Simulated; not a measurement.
# Run report: GeH₂, geometry relaxation

The run: geometry relaxation of GeH₂, SMILES [GeH2]. Method and program: PBE0/aug-cc-pVTZ, RKS.

The geometry comes from this level: PBE0-D4/def2-TZVP. Figures and captions count atoms from 1; the log counts them from 0 in places.

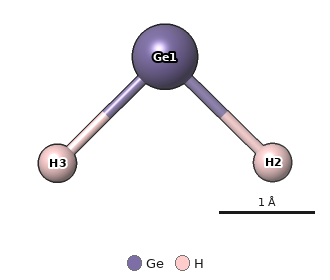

**Figure 1.** The structure as given in the input (ball-and-stick view, seen on its broad side; atoms are numbered from 1 in the order of the input). Sticks mark near contacts. Bond lengths as drawn: Ge–H 1.59 Å.

## Input file
```yaml
crystal:
  periodic: [false, false, false]
  atoms:
    - {symbol: Ge, position_ang: [-0.570100, 0.405100, -0.263700]}
    - {symbol: H, position_ang: [0.783000, 0.743600, 0.509000]}
    - {symbol: H, position_ang: [-0.212900, -1.148700, -0.245300]}
basis:
  gaussian: {orbitals: aug-cc-pVTZ}
hamiltonian: {xc: {name: PBE0}}
relax: {f_tol: 0.002}
output: {orbitals: {seedname: orbitals}}
```

Command:
```bash
dft run molecule.yaml --threads 1 --pin off --max-ram 3480MiB --events-out events.jsonl --progress --plain --runs-dir runs
```

## What the program printed
```
The last accepted step is kept in runs//last_step.txt (removed where the run ends without a failure and the disk answers)
Functional definition: PBE0
  name "PBE0"
  parameter a = 0.25
  parameter kappa = 0.804
  parameter beta = 0.06672455060314922
  exchange = (1 - a)*pbe_x(kappa = kappa, mu = beta*pi^2/3) + a*exact_x
  correlation = pbe_c(beta = beta)
629 factors; their error is unknown
mean field evaluation 1: about -56542.2344 eV, gradient 1.3e1 eV
mean field evaluation 2: about -56542.5312 eV, gradient 8.8e0 eV
mean field evaluation 4: about -56542.6937 eV, gradient 3.3e-1 eV
mean field evaluation 8: about -56542.9425 eV, gradient 2.8e-3 eV
mean field -56542.94250196 eV, -2077.9148107641 hartree, gradient 2.0e-5 eV, S^2 0.000000; 0 other end points of the search recorded, 0 dependent functions left out
the calculation of the forces begins
reference -56542.94253721 eV, -2077.9148120596 hartree; 17, 17 occupied and 88, 88 virtual orbitals, 629 factors
relax step   1: F+E_penalty+E_count = -56542.94250196 eV  Δ(F+E_penalty+E_count) = +0.000e0 eV  max|allowed force component| = 2.387e-2 eV/Å  Δτ_max = 0.0000 Å  (26 SCF iters, accepted)
these checks for a lower state are left out or cut short: starts, cluster_reference, orbital_swaps, neighbouring_geometries, increment
629 factors; their error is unknown
mean field evaluation 16: about -56542.6937 eV, gradient 2.6e-4 eV
mean field -56542.94252092 eV, -2077.9148114607 hartree, gradient 6.7e-6 eV, S^2 0.000000; 0 other end points of the search recorded, 0 dependent functions left out
the calculation of the forces begins
reference -56542.94255618 eV, -2077.9148127567 hartree; 17, 17 occupied and 88, 88 virtual orbitals, 629 factors
relax step   2: F+E_penalty+E_count = -56542.94252092 eV  Δ(F+E_penalty+E_count) = -1.896e-5 eV  max|allowed force component| = 6.683e-3 eV/Å  Δτ_max = 0.0023 Å  (31 SCF iters, accepted)
these checks for a lower state are left out or cut short: starts, cluster_reference, orbital_swaps, neighbouring_geometries, increment
629 factors; their error is unknown
mean field -56542.94253306 eV, -2077.9148119071 hartree, gradient 6.7e-6 eV, S^2 0.000000; 0 other end points of the search recorded, 0 dependent functions left out
the calculation of the forces begins
reference -56542.94256831 eV, -2077.9148132024 hartree; 17, 17 occupied and 88, 88 virtual orbitals, 629 factors
relax step   3: F+E_penalty+E_count = -56542.94253306 eV  Δ(F+E_penalty+E_count) = -1.215e-5 eV  max|allowed force component| = 5.999e-4 eV/Å  Δτ_max = 0.0016 Å  (32 SCF iters, accepted)
629 factors; their error is unknown
mean field evaluation 32: about -56542.6937 eV, gradient 1.7e-4 eV
```

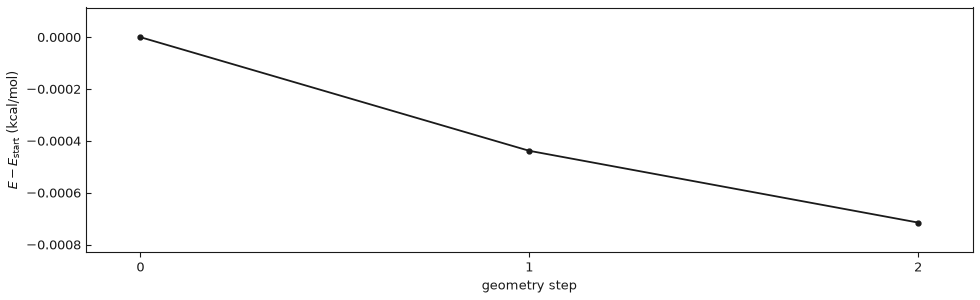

**Figure 2.** Progress of the relaxation, step by step (the first geometry is step 0 here and step 1 in the log). No atom moves by more than 0.005 Å after the best rigid fit. Over 2 geometry steps the energy falls by next to nothing (0.0 kcal/mol). Largest force component: 0.024 eV/Å at the start, 0.0006 eV/Å at the end.

```
mean field -56542.94253306 eV, -2077.9148119071 hartree, gradient 6.7e-6 eV, S^2 0.000000; 1 other end points of the search recorded, 0 dependent functions left out
the calculation of the forces begins
reference -56542.94256831 eV, -2077.9148132024 hartree; 17, 17 occupied and 88, 88 virtual orbitals, 629 factors
Total energy: -56542.94256831 eV, -2077.9148132024 hartree
Atom 0 at    -0.568958     0.404327    -0.263167 Å, force    -0.000460     0.000320    -0.000213 eV/Å
Atom 1 at     0.782557     0.744264     0.508835 Å, force     0.000465     0.000280     0.000284 eV/Å
Atom 2 at    -0.213599    -1.148591    -0.245667 Å, force    -0.000005    -0.000600    -0.000070 eV/Å
Dipole moment:    -0.019403     0.013789    -0.008975 e Å
```

## Trajectory as extended XYZ (Å, eV, eV/Å), 3 frames, from step=1 to step=3
```
3
Properties=species:S:1:pos:R:3:forces:R:3 step=1 energy=-56542.94250
Ge   -0.5701    0.4051   -0.2637    0.0239  -0.0159   0.0112
H     0.7830    0.7436    0.5090   -0.0158   0.0016  -0.0084
H    -0.2129   -1.1487   -0.2453   -0.0081   0.0144  -0.0028
3
Properties=species:S:1:pos:R:3:forces:R:3 step=2 energy=-56542.94252
Ge   -0.5683    0.4039   -0.2629   -0.0028   0.0021  -0.0013
H     0.7829    0.7458    0.5092   -0.0016  -0.0067  -0.0016
H    -0.2146   -1.1496   -0.2463    0.0044   0.0046   0.0029
3
Properties=species:S:1:pos:R:3:forces:R:3 step=3 energy=-56542.94253
Ge   -0.5690    0.4043   -0.2632   -0.0005   0.0003  -0.0002
H     0.7826    0.7443    0.5088    0.0005   0.0003   0.0003
H    -0.2136   -1.1486   -0.2457    0.0000  -0.0006  -0.0001
```

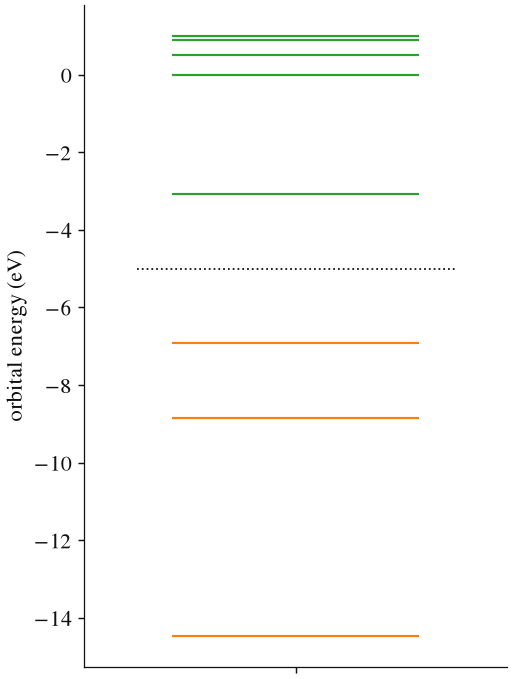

**Figure 3.** Orbital energies near the frontier; the dotted line parts filled from empty levels, and levels within 0.02 eV of each other stand side by side. Highest filled −6.92 eV, lowest empty −3.09 eV, 3.83 eV apart.

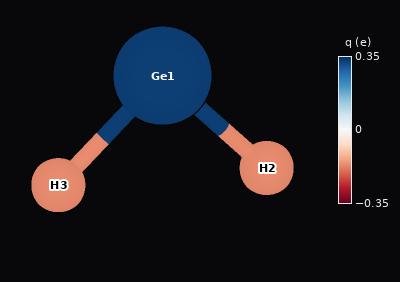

**Figure 4.** Mulliken charges, as the colour of each atom (ball-and-stick view, seen at a tilt; atoms are numbered from 1 in the order of the input). By element: Ge +0.33 and H −0.16 e.

## Results in brief

| quantity | value |
| --- | --- |
| outcome | converged |
| total energy | −2077.914813 hartree |
| basis functions | 105 |
| largest force | 0.001 eV/Å |
| SCF solution under orbital rotations | stable |
| HOMO | −6.92 eV |
| LUMO | −3.09 eV |
| dipole moment | 0.12 D |
| hardware | 1 thread of Arm Neoverse N1, 112 GiB of memory available, shared host |
| wall time | 14 s |
| peak memory | 0.15 GiB |
